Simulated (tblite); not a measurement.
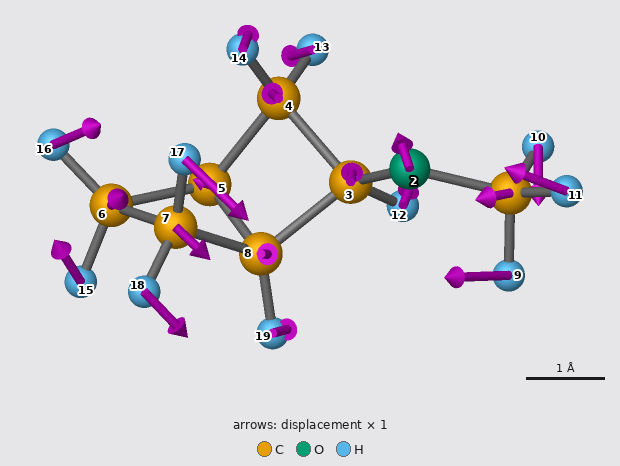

A relaxation of C7H11O (multiplicity 2). The starting structure is drawn; purple arrows show the displacements, at their true length. The two geometries are superimposed by the best rigid fit.

Style: ball-and-stick. Shown at a tilt.

Method: GFN2-xTB geometry optimisation, gas phase in tblite. 

**Atoms of which element are displaced furthest, and by how much?**

Hydrogen: up to 1.29 Å, against 0.65 Å for oxygen.

**What happened in the run?**

An H atom moves most after the best rigid fit: 1.29 Å. Largest moves by element: H 1.29 Å, O 0.65 Å, C 0.63 Å. Near-neighbour distances that change, for instance: C–C 1.485 → 1.545 Å, C–H 1.128 → 1.089 Å, C–C 1.516 → 1.547 Å, C–C 1.529 → 1.511 Å. Bond angles that change, for instance: C–C–H 114.5° → 125.8°, C–O–C 104.9° → 113.3°, O–C–H 113.7° → 106.5°. Groups turn about C–O by about 50°. Over 124 geometry steps the energy falls by 31.9 kcal/mol.

Run time: the GFN2-xTB geometry optimisation behind this (19 atoms in its input) needed 0.69 s of wall time on one thread of Arm Neoverse V2, with a peak memory of 0.18 GiB. The host was shared with other jobs.
